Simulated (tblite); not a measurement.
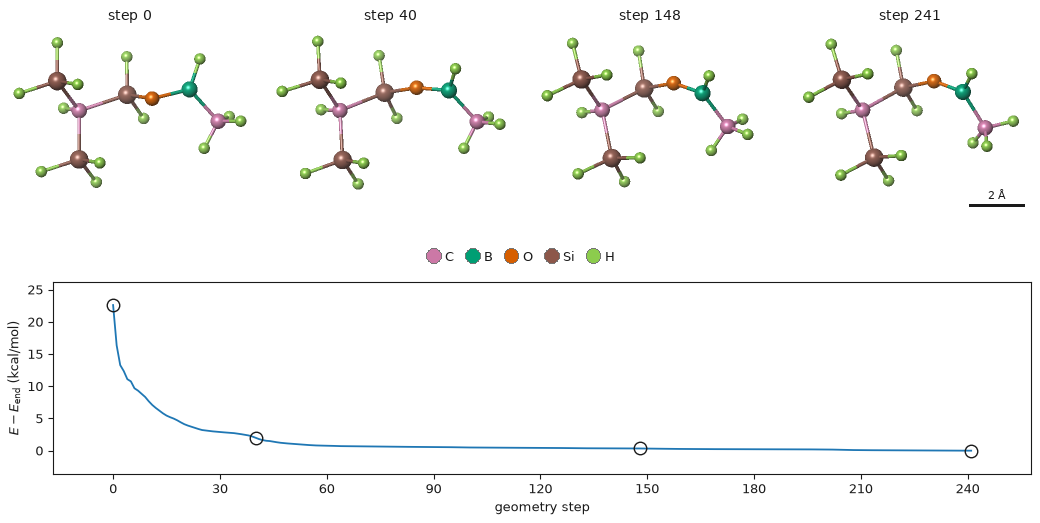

Frames of a relaxation of C2H13BOSi3, marked on the history of the run. Style: ball-and-stick. Shown face on.

Method: tblite 0.8.0, GFN2-xTB geometry optimisation, gas phase. 

> Describe the path.

An H atom moves most after the best rigid fit: 1.56 Å. By element the largest moves are H 1.56 Å, O 1.09 Å, Si 0.63 Å, C 0.56 Å, B 0.31 Å. Near-neighbour distances that change, for instance: B–Si 2.540 → 2.847 Å, B–O 1.451 → 1.320 Å, O–Si 1.733 → 1.616 Å, C–Si 1.861 → 1.903 Å. Bond angles that change, for instance: B–O–Si 105.5° → 151.5°, O–Si–H 110.3° → 102.8°, C–Si–H 109.6° → 114.2°. Among other motions, groups turn about B–O by about 100°, O–Si by about 85°. The energy falls by 22.6 kcal/mol in 241 geometry steps. The run took 3.8 s on 1 thread of Arm Neoverse N1, on a shared host. From step 0 to 40: an H atom moves most (1.03 Å), energy −20.6 kcal/mol. From step 40 to 148: an H atom moves most (0.66 Å), energy −1.67 kcal/mol. From step 148 to 241: an H atom moves most (0.87 Å), energy −0.34 kcal/mol.

```
step  E − E(0), kcal/mol
   0                0.00
   1               -6.26
   2               -9.33
   3              -10.26
   4              -11.51
   5              -11.86
   6              -12.92
   7              -13.29
   8              -13.77
   9              -14.27
  10              -14.93
  22              -18.89
  34              -19.89
  46              -21.30
  59              -21.83
  71              -21.95
  83              -22.02
  95              -22.07
 107              -22.15
 119              -22.17
 132              -22.23
 144              -22.25
 156              -22.32
 168              -22.37
 180              -22.39
 192              -22.40
 205              -22.48
 217              -22.55
 229              -22.59
 241              -22.61
```
